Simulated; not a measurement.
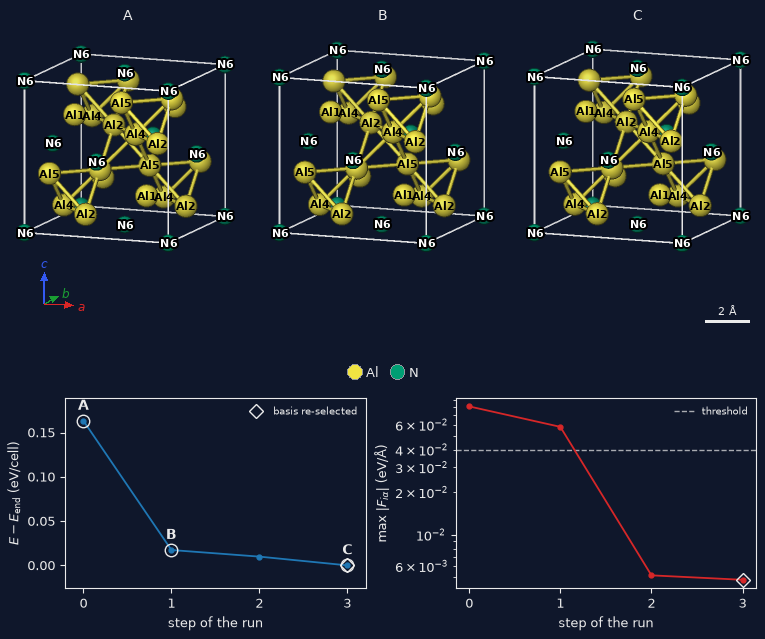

Frames of a relaxation of crystalline Al5N (a generated structure, set up in F-43m) (coarse preliminary run), marked on the history of the run. Style: ball-and-stick. Shown: the conventional cell (4 times the calculation's cell), slightly off an axis. Lengths and directions refer to the drawn axes.

Level of theory: DFT PBE, scalar-relativistic, plane waves, PAW.

Input file:
```yaml
crystal:
  lattice:
    - [0.0, 3.55057919, 3.55057919]
    - [3.55057919, 0.0, 3.55057919]
    - [3.55057919, 3.55057919, 0.0]
  atoms:
    - { symbol: Al, position: [0.25, 0.25, 0.25] }
    - { symbol: Al, position: [0.62426262, 0.12721214, 0.62426262] }
    - { symbol: Al, position: [0.62426262, 0.62426262, 0.12721214] }
    - { symbol: Al, position: [0.62426262, 0.62426262, 0.62426262] }
    - { symbol: Al, position: [0.12721214, 0.62426262, 0.62426262] }
    - { symbol: "N", position: [0.0, 0.0, 0.0] }
basis:
  ecutwfc: 420
kpoints:
  mp_grid: { grid: [4, 4, 4] }
hamiltonian:
  xc: pbe
scf:
  occupations: { method: gaussian, width: 0.1 }
  lower_state_search: "off"
output:
  forces: true
  stress: true
  eigenvalues: true
relax:
  adjacent_minimum: "off"
  f_tol: 0.04
  max_steps: 70
  cell: { stress_tol: 0.4 }
```

Launched with:
```bash
dft run input.yaml --threads 1 --pin off --max-ram 2560MiB --backend cpu --events-out ev --progress --plain --runs-dir out
```

Q: What happens along the run?

A: The atoms keep their places relative to the cell (all moves are under 0.005 Å). The drawn cell changes as follows: a = b = c 7.101 → 7.292 Å (+2.7 %); the volume changes by +8.3 %. Among the contacts that change: Al2–Al3 2.496 → 2.569 Å, Al2–Al3 (another image) 2.525 → 2.587 Å. The space group stays F-43m (No. 216). After 2 accepted moves (3 points after the start) the energy has fallen by 0.163 eV per cell of the calculation. The largest force component goes from 0.081 to 0.0048 eV/Å. Pressure: 7.16 GPa at the start and 0.35 GPa at the end. At 1 point the geometry stayed and the basis and grid were re-selected for the new cell (energy shift of 9.9 meV per cell of the calculation at most each time). The run took 9.4 s on 1 thread of Intel(R) Xeon(R) Processor @ 2.70GHz (shared host), peak memory 0.34 GiB. Energy changes below include the shifts from bases selected anew. From step 0 to 1: volume +6.5 %, energy −0.146 eV per cell of the calculation. From step 1 to 3: volume +1.7 %, energy −17.3 meV per cell of the calculation.
